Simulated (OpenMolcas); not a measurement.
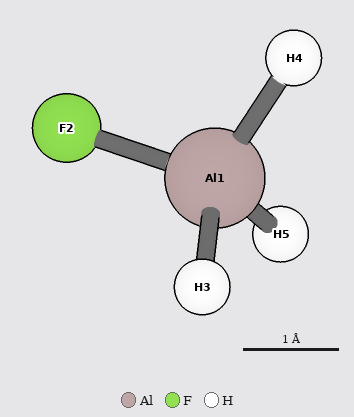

Fig. 1: The structure as given in the input (ball-and-stick view, seen at a tilt; atoms are numbered from 1 in the order of the input). Sticks mark near contacts.

# Single-point calculation, with input and output: AlH$_{3}$F

The run: single-point calculation of AlH$_{3}$F, multiplicity 2. Method and program: HF/STO-3G, UHF (OpenMolcas 26.06).

The geometry comes from this level: GFN2-xTB.

### Output
```
--- Start Module: gateway ---

                                              &GATEWAY

                       available to each process: 1.9 GB of memory, 1 thread

 Basis Set     1 Label: AL.STO-3G
 Basis set is read from library:.
 basistype.tbl is not found

 Basis Set     2 Label: F.STO-3G
 Basis set is read from library:.
 basistype.tbl is not found

 Basis Set     3 Label: H.STO-3G
 Basis set is read from library:.
 basistype.tbl is not found

++    Symmetry information:
      ---------------------

                    Character Table for C1

                             E
                    a        1  x, y, xy, Rz, z, xz, Ry, yz, Rx, I
--

++    Basis set information:
      ----------------------

      Basis set label: AL.STO-3G.........

      Electronic valence basis set:
      ------------------
      Associated Effective Charge  13.000000 au
      Associated Actual Charge     13.000000 au
      Nuclear Model: Point charge

      Shell  nPrim  nBasis  Cartesian Spherical Contaminant
         s       9       3        X
         p       6       2        X

      Basis set label: F.STO-3G.........

      Electronic valence basis set:
      ------------------
      Associated Effective Charge   9.000000 au
      Associated Actual Charge      9.000000 au
      Nuclear Model: Point charge

      Shell  nPrim  nBasis  Cartesian Spherical Contaminant
         s       6       2        X
         p       3       1        X

      Basis set label: H.STO-3G.........

      Electronic valence basis set:
      ------------------
      Associated Effective Charge   1.000000 au
      Associated Actual Charge      1.000000 au
      Nuclear Model: Point charge

      Shell  nPrim  nBasis  Cartesian Spherical Contaminant
         s       3       1        X
--

++    Molecular structure info:
      -------------------------

                    ************************************************
                    **** Cartesian Coordinates / bohr, angstrom ****
                    ************************************************

     Center  Label                x              y              z                     x              y              z
        1      AL1             -0.001077       0.000397      -0.070940             -0.000570       0.000210      -0.037540
        2      F2               0.021618      -0.036566       3.133053              0.011440      -0.019350       1.657940
        3      H3               2.891054       0.021713      -1.039954              1.529880       0.011490      -0.550320
        4      H4              -1.463706       2.518287      -0.982336             -0.774560       1.332620      -0.519830
        5      H5              -1.447889      -2.503830      -1.039803             -0.766190      -1.324970      -0.550240

                    ***************************************
                    *    InterNuclear Distances / bohr    *
                    ***************************************

               1 AL1           2 F2            3 H3            4 H4            5 H5
    1 AL1      0.000000
    2 F2       3.204286        0.000000
    3 H3       3.050224        5.064686        0.000000
    4 H4       3.051180        5.066546        5.019974        0.000000
    5 H5       3.050101        5.065527        5.020438        5.022471        0.000000

                    *******************************************
                    *    InterNuclear Distances / angstrom    *
                    *******************************************

               1 AL1           2 F2            3 H3            4 H4            5 H5
    1 AL1      0.000000
    2 F2       1.695635        0.000000
    3 H3       1.614109        2.680116        0.000000
    4 H4       1.614615        2.681101        2.656456        0.000000
    5 H5       1.614044        2.680562        2.656701        2.657777        0.000000
--

            Nuclear Potential Energy             55.22595267 au

--- Stop Module: gateway /rc=_RC_ALL_IS_WELL_ ---

--- Start Module: seward ---

                                              &SEWARD

                       available to each process: 1.9 GB of memory, 1 thread

               SEWARD will generate:
                  Multipole Moment integrals up to order  2
                  Kinetic Energy integrals
                  Nuclear Attraction integrals (point charge)
                  One-Electron Hamiltonian integrals
                  Velocity integrals
                  Orbital angular momentum around (  0.0074  -0.0132   1.1126 )
                  Velocity quadrupole around (  0.0074  -0.0132   1.1126 )
                  Two-Electron Repulsion integrals

                   Integrals are discarded if absolute value <: 1.00E-14
                   Integral cutoff threshold is set to       <: 1.00E-16

            Nuclear Potential Energy             55.22595267 au

      Basis set specifications :
      Symmetry species         a
      Basis functions           17

--- Stop Module: seward /rc=_RC_ALL_IS_WELL_ ---
--- Module seward spent 1 second ---

--- Start Module: scf ---

                                                &SCF

                       available to each process: 1.9 GB of memory, 1 thread

++    Input section:
      --------------

      Header of the integral files:

      Cartesian coordinates in angstrom:
      -----------------------------------------------------
      No.  Label        X            Y            Z
      -----------------------------------------------------
       1   AL1       -0.00057000   0.00021000  -0.03754000
       2   F2         0.01144000  -0.01935000   1.65794000
       3   H3         1.52988000   0.01149000  -0.55032000
       4   H4        -0.77456000   1.33262000  -0.51983000
       5   H5        -0.76619000  -1.32497000  -0.55024000
      -----------------------------------------------------
      Nuclear repulsion energy =   55.22595267
--

++    Orbital specifications:
      -----------------------

      Symmetry species               1
                                     a
      Frozen orbitals                0
      Occupied orbitals alpha       13
      Occupied orbitals beta        12
      Secondary orbitals alpha       4
      Secondary orbitals beta        5
      Deleted orbitals               0
      Total number of orbitals      17
      Number of basis functions     17
--

      Molecular charge                           0.000

++    Optimization specifications:
      ----------------------------

      SCF Algorithm: Conventional USCF
      D(i)-D(i-1) density differences are used
      Number of density matrices in core                 5
      Maximum number of NDDO SCF iterations            400
      Maximum number of HF SCF iterations              400
      Threshold for SCF energy change             1.00E-09
      Threshold for density matrix                1.00E-04
      Threshold for Fock matrix                   1.50E-04
      Threshold for linear dependence             1.00E-09
      Threshold at which DIIS is turned on        1.50E-01
      Maximum depth in the DIIS procedure                5
      Maximum depth in the BFGS Hessian update          30
      Threshold at which QNR/C2DIIS is turned on  7.50E-02
      Threshold for Norm(delta) (QNR/C2DIIS)      1.00E-03
      All orbitals punched on: UHFORB
--

      Input vectors read from INPORB
      Orbital file label: *Guess orbitals
      Start orbitals are scrambled in order to introduce symmetry breaking

++ Convergence information
                               UHF SCF        iterations: Energy and convergence statistics

Iter     Tot. SCF        One-elec.       Two-elec.     Energy      Max Dij or  Max Fij      DNorm      TNorm      AccCon     Time
         Energy          Energy          Energy        Change      Delta Norm                                                in Sec.
   1  -338.352894803  -586.656603295   193.077755821   0.00E+00    7.81E-01*   1.60E-01*    7.33E+00   6.44E+01   None         0.
   2  -336.858030767  -577.639345367   185.555361930   1.49E+00*   8.96E-01*   3.04E-01*    5.74E+00   6.36E+01   EDIIS        0.
   3  -338.620460024  -584.801875992   190.955463298  -1.76E+00*   2.28E-01*   6.87E-02*    2.29E+00   6.43E+01   EDIIS        0.
   4  -338.646041810  -585.753977666   191.881983185  -2.56E-02*   1.95E-01*   2.72E-02*    6.55E-01   6.43E+01   EDIIS        0.
   5  -338.651601496  -585.276919987   191.399365820  -5.56E-03*   6.19E-02*   1.16E-02*    2.64E-01   6.43E+01   EDIIS        0.
   6  -338.654495332  -585.214434662   191.333986660  -2.89E-03*   8.17E-02*   6.32E-03*    1.48E-01   6.43E+01   c2DIIS       0.
   7  -338.655517913  -585.135214268   191.253743685  -1.02E-03*   9.20E-02*   5.25E-03*    1.37E-01   6.43E+01   c2DIIS       0.
   8  -338.656397885  -585.071145387   191.188794832  -8.80E-04*   8.81E-02*   2.45E-01*    1.36E-01   6.43E+01   c2DIIS       0.
   9  -338.604397510  -585.548591737   191.718241558   5.20E-02*   1.63E-01*   2.03E-01*    1.29E+00   6.44E+01   c2DIIS       0.
  10  -338.660316164  -584.760516884   190.874248050  -5.59E-02*   1.63E-01*   1.35E-02*    1.84E-01   6.42E+01   c2DIIS       0.
  11  -338.662857650  -584.610550597   190.721740277  -2.54E-03*   1.85E-01*   1.69E-02*    1.92E-01   6.42E+01   c2DIIS       0.
  12  -338.666502054  -584.403373843   190.510919119  -3.64E-03*   7.81E-02*   4.00E-02*    2.18E-01   6.42E+01   c2DIIS       0.
  13  -338.675411606  -583.475091965   189.573727689  -8.91E-03*   2.00E-01*   3.30E-02*    8.08E-01   6.41E+01   c2DIIS       0.
  14  -338.678273583  -583.831063209   189.926836956  -2.86E-03*   1.41E-02*   7.34E-02*    3.11E-01   6.41E+01   c2DIIS       0.
  15  -338.682833202  -583.436649472   189.527863600  -4.56E-03*   2.02E-02*   3.86E-03*    9.56E-02   6.41E+01   QNRc2DIIS    0.
  16  -338.682956442  -583.409687852   189.500778740  -1.23E-04*   2.40E-02*   1.87E-03*    3.38E-02   6.41E+01   QNRc2DIIS    0.
  17  -338.683011652  -583.411283852   189.502319530  -5.52E-05*   2.42E-02*   1.50E-03*    3.38E-02   6.41E+01   QNRc2DIIS    0.
  18  -338.683042552  -583.431760526   189.522765303  -3.09E-05*   1.29E-02*   1.41E-03*    3.29E-02   6.41E+01   QNRc2DIIS    0.
  19  -338.683053836  -583.440198180   189.531191674  -1.13E-05*   2.51E-02*   1.20E-03*    1.84E-02   6.41E+01   QNRc2DIIS    0.
  20  -338.683074087  -583.435300306   189.526273549  -2.03E-05*   2.48E-02*   5.83E-04*    3.56E-02   6.41E+01   QNRc2DIIS    0.
  21  -338.683087346  -583.433427184   189.524387168  -1.33E-05*   4.33E-03*   2.61E-04*    3.49E-02   6.41E+01   QNRc2DIIS    0.
  22  -338.683088022  -583.432201511   189.523160819  -6.76E-07*   1.47E-03*   1.08E-04     6.08E-03   6.41E+01   QNRc2DIIS    0.
  23  -338.683088228  -583.431921928   189.522881030  -2.06E-07*   5.22E-04    3.75E-05     2.19E-03   6.41E+01   QNRc2DIIS    0.
  24  -338.683088254  -583.431796616   189.522755692  -2.65E-08*   1.83E-04    1.23E-05     8.00E-04   6.41E+01   QNRc2DIIS    0.
  25  -338.683088257  -583.431752214   189.522711287  -2.88E-09*   5.34E-05    8.56E-06     2.70E-04   6.41E+01   QNRc2DIIS    0.
  26  -338.683088257  -583.431714930   189.522674003  -2.81E-10    1.13E-05    2.06E-06     7.80E-05   6.41E+01   QNRc2DIIS    0.

       Convergence after  26 Iterations
--

 *****************************************************************************************************************************
 *                                             SCF/KS-DFT Program, Final results                                             *
 *                                                       Final Results                                                       *
 *****************************************************************************************************************************

::    Total SCF energy                               -338.6830882574
      One-electron energy                            -583.4317149305
      Two-electron energy                             189.5226740032
      Nuclear repulsion energy                         55.2259526699
      Kinetic energy (interpolated)                   333.8478418646
      Virial theorem                                    1.0144833837
      Total spin, S(S+1)                                0.7545255270
      Total spin, S                                     0.5022602092
      Max non-diagonal density matrix element           0.0000088389
      Max non-diagonal Fock matrix element              0.0000015977

      All orbitals with orbital energies smaller than  E(LUMO)+0.5 are printed

++    Molecular orbitals:
      -------------------

      Title: UHF orbitals (alpha)

      Molecular orbitals for symmetry species 1: a

          Orbital            1         2         3         4         5         6         7         8         9        10
          Energy          -57.7660  -26.2930   -4.6973   -2.9286   -2.9245   -2.9240   -1.7660   -0.8656   -0.8008   -0.7642
          Occ. No.          1.0000    1.0000    1.0000    1.0000    1.0000    1.0000    1.0000    1.0000    1.0000    1.0000

          Orbital           11        12        13        14        15        16        17
          Energy           -0.4524   -0.3146   -0.2993    0.4655    0.6101    0.6459    0.6539
          Occ. No.          1.0000    1.0000    1.0000    0.0000    0.0000    0.0000    0.0000

--

      All orbitals with orbital energies smaller than  E(LUMO)+0.5 are printed

++    Molecular orbitals:
      -------------------

      Title: UHF orbitals (beta)

      Molecular orbitals for symmetry species 1: a

          Orbital            1         2         3         4         5         6         7         8         9        10
          Energy          -57.7672  -26.2636   -4.6995   -2.9302   -2.9276   -2.9260   -1.5792   -0.7498   -0.7119   -0.4405
          Occ. No.          1.0000    1.0000    1.0000    1.0000    1.0000    1.0000    1.0000    1.0000    1.0000    1.0000

          Orbital           11        12        13        14
          Energy           -0.3025   -0.2921    0.0935    0.4781
          Occ. No.          1.0000    1.0000    0.0000    0.0000

--

++    Molecular charges:
      ------------------

      Mulliken charges per centre and basis function type
      ---------------------------------------------------

                            AL1                     F2                      H3                      H4                      H5
                     alpha        beta       alpha        beta       alpha        beta       alpha        beta       alpha        beta
      1s           2.4455      2.4746      1.9937      1.9856      0.6900      0.5928      0.6684      0.6377      0.6622      0.6502
      2px          1.2655      1.3174      0.9950      0.0565      0.0000      0.0000      0.0000      0.0000      0.0000      0.0000
      2pz          1.0723      1.0885      0.9338      0.9226      0.0000      0.0000      0.0000      0.0000      0.0000      0.0000
      2py          1.2799      1.2919      0.9938      0.9823      0.0000      0.0000      0.0000      0.0000      0.0000      0.0000
      Total        6.0632      6.1724      4.9163      3.9470      0.6900      0.5928      0.6684      0.6377      0.6622      0.6502
      Total             12.2356                  8.8632                  1.2827                  1.3061                  1.3123

      Charge            0.7644                  0.1368                 -0.2827                 -0.3061                 -0.3123

      Total electronic charge=   25.000000

      Total            charge=   -0.000000
--

++    Molecular orbitals:
      -------------------

      Title: Natural orbitals

      Molecular orbitals for symmetry species 1: a

          Orbital            1         2         3         4         5         6         7         8         9        10
          Energy          -57.7666  -26.2744   -4.6984   -2.9292   -2.9251   -2.9257   -1.1737   -0.6010   -0.4823   -0.4141
          Occ. No.          2.0000    2.0000    2.0000    2.0000    2.0000    2.0000    2.0000    2.0000    2.0000    1.9998

          Orbital           11        12        13        14        15        16        17
          Energy           -1.2315   -0.3596   -0.3603    0.6171    0.5049    0.6248    0.6406
          Occ. No.          1.9997    1.9982    1.0000    0.0018    0.0003    0.0002    0.0000

--

++    Molecular properties:
      ---------------------

      Charge (e):
                      =   -0.0000
      Dipole Moment (debye):
      Origin of the operator (angstrom)=    0.0039   -0.0070    0.5888
                   X=  2.4151E-01               Y= -2.6235E-03               Z=  4.0902E+00           Total=  4.0973E+00
      Quadrupole Moment (debye*angstrom):
      Origin of the operator (angstrom)=    0.0039   -0.0070    0.5888
                  XX= -1.8792E+01              XY= -8.8875E-02              XZ= -2.4846E-01              YY= -1.9660E+01
                  YZ= -6.7567E-02              ZZ= -1.7959E+01
      In traceless form (debye*angstrom)
                  XX=  1.7922E-02              XY= -1.3331E-01              XZ= -3.7270E-01              YY= -1.2849E+00
                  YZ= -1.0135E-01              ZZ=  1.2670E+00
--

--- Stop Module: scf /rc=_RC_ALL_IS_WELL_ ---
--- Module scf spent 2 seconds ---

.##################.
.# Happy landing! #.
.##################.

    Timing: Wall=4.54 User=3.52 System=0.86
```

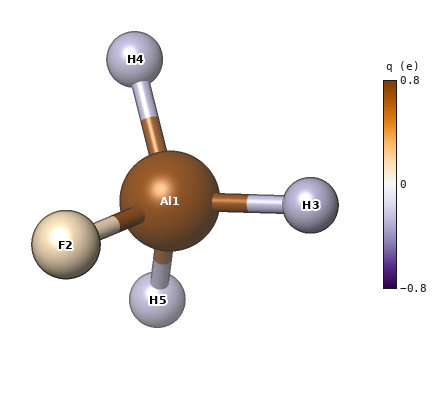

Fig. 2: Mulliken charges, as the colour of each atom (ball-and-stick view, seen at a tilt; atoms are numbered from 1 in the order of the input). By element: Al +0.76, F +0.14 and H −0.31 to −0.28 e.

This output came from the following input.

### Input
```
>>> EXPORT MOLCAS_PRINT=2

&GATEWAY
  BasLib=$CurrDir
  Coord
  5
  angstrom
  Al      -0.000570       0.000210      -0.037540
  F        0.011440      -0.019350       1.657940
  H        1.529880       0.011490      -0.550320
  H       -0.774560       1.332620      -0.519830
  H       -0.766190      -1.324970      -0.550240
  Basis=STO-3G
  Group=NoSym

&SEWARD

&SCF
  UHF
  Spin=2
  Scramble=0.25
  PrOrbitals=1 1
```

Launched with:
```bash
export MOLCAS_MEM=1860
pymolcas step1.inp > step1.log
```

### Results in brief

| quantity | value |
| --- | --- |
| outcome | converged |
| total energy | −338.683088 hartree |
| basis functions | 17 |
| ⟨S²⟩ | 0.755 |
| dipole moment | 4.10 debye |
| hardware | 1 thread of AMD EPYC (Zen 3), 176 GiB of memory available, shared host |
| wall time | 5.1 s |
| peak memory | 0.37 GiB |
